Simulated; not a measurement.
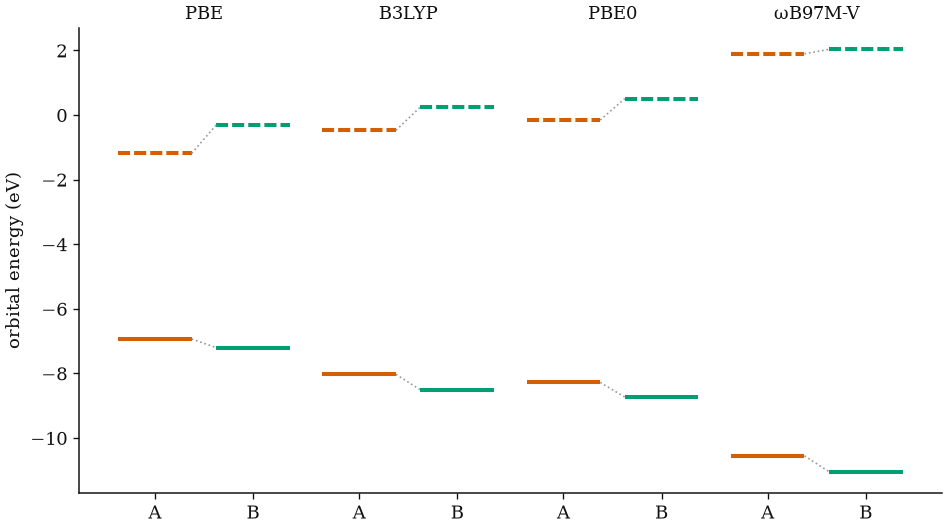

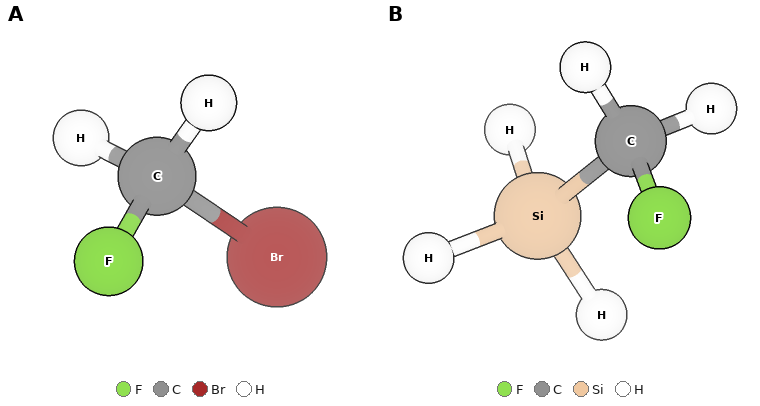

One change: A, CH₂BrF (SMILES FCBr), becomes B, CH₅FSi (SMILES FC[SiH3]). Br on C is replaced by SiH₃. HOMO (solid) and LUMO (dashed) computed in def2-TZVPP at PBE0-D4/def2-TZVP geometries, both minima by their frequencies, gas phase. Empty levels above zero depend strongly on the basis.

What does the change do to HOMO and LUMO?

PBE: the HOMO falls by 0.27 eV, the LUMO rises by 0.88 eV, and the separation goes from 5.75 to 6.90 eV. B3LYP: the HOMO falls by 0.48 eV, the LUMO rises by 0.72 eV, and the separation goes from 7.56 to 8.76 eV. PBE0: the HOMO falls by 0.45 eV, the LUMO rises by 0.66 eV, and the separation goes from 8.13 to 9.24 eV. ωB97M-V: the HOMO falls by 0.49 eV, the LUMO rises by 0.14 eV, and the separation goes from 12.45 to 13.08 eV.

Do the functionals agree on the effect?

They agree on the direction for both levels; the HOMO shift lies between −0.49 and −0.27 eV and the LUMO shift between 0.14 and 0.88 eV, while the separations themselves differ by up to 6.7 eV between functionals.
